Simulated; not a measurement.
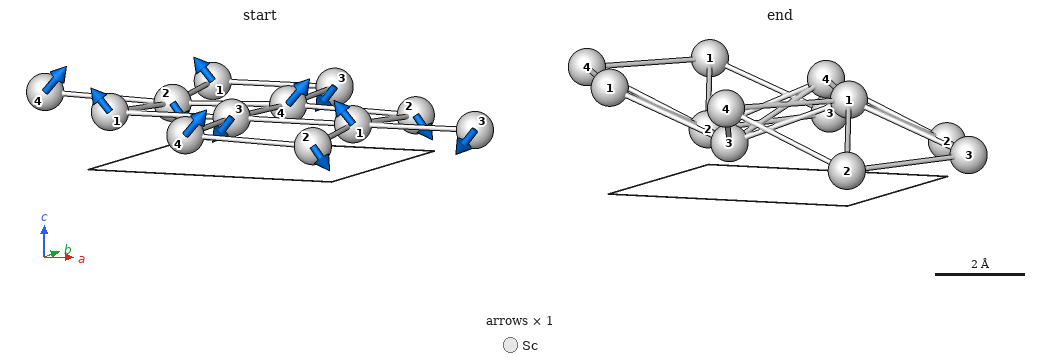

The structure of a free-standing layer of Sc (a generated structure, set up in P1) (coarse preliminary run) before (left) and after (right) a relaxation, at one scale. The blue arrows give the displacements (the part carried along by the change of the cell is left out), at their true length.

A ball-and-stick model of the cell of the calculation, outlined in the plane, without the vacuum, seen slightly off an axis.

Computed with an electronic-structure code, DFT PBE, scalar-relativistic, plane waves, PAW. Set-up: plane-wave cutoff 420 eV; k-point mesh 4 × 4 × 1; occupations gaussian; smearing width 0.2 eV; no spin polarisation; cell and atoms relaxed; force threshold 0.025 eV/Å; at most 60 steps.

Describe what moved and what it gained.

Answer. The run failed before the relaxation converged. The atom that moves furthest relative to the cell and the layer's centre is Sc4 (0.80 Å at 40° to the normal (+c side)). In the plane the drawn cell goes a 5.902 → 5.792 Å (−1.9 %), b 5.855 → 5.613 Å (−4.1 %). Near-neighbour distances that change, for instance: Sc1–Sc4 4.196 → 3.417 Å, Sc2–Sc3 3.908 → 3.228 Å, Sc1–Sc4 (another image) 3.864 → 3.191 Å, Sc2–Sc3 (another image) 4.042 → 3.374 Å. New bonds form, among them: Sc1–Sc4 (3.86 → 3.19 Å), Sc1–Sc4 (4.20 → 3.42 Å), Sc2–Sc3 (3.91 → 3.23 Å). Among the angles between lasting bonds that change: Sc4–Sc3–Sc4 174.0° → 119.4°, Sc2–Sc1–Sc2 167.3° → 117.7°, Sc2–Sc4–Sc2 175.0° → 132.2°. Over 6 geometry steps the energy falls by 356 meV per atom. Largest force component: 0.54 eV/Å at the start, 0.41 eV/Å at the end.

Run time: the PBE cell relaxation behind this (4 atoms in its input) lasted 3.1 min of wall time on one thread of Arm Neoverse V2, with a peak memory of 0.69 GiB. Command: `dft run input.yaml --threads 1 --pin off --max-ram 2048MiB --backend cpu --events-out ev --progress --plain --runs-dir out`. The host was shared, so the time is rough. The program was a development build.
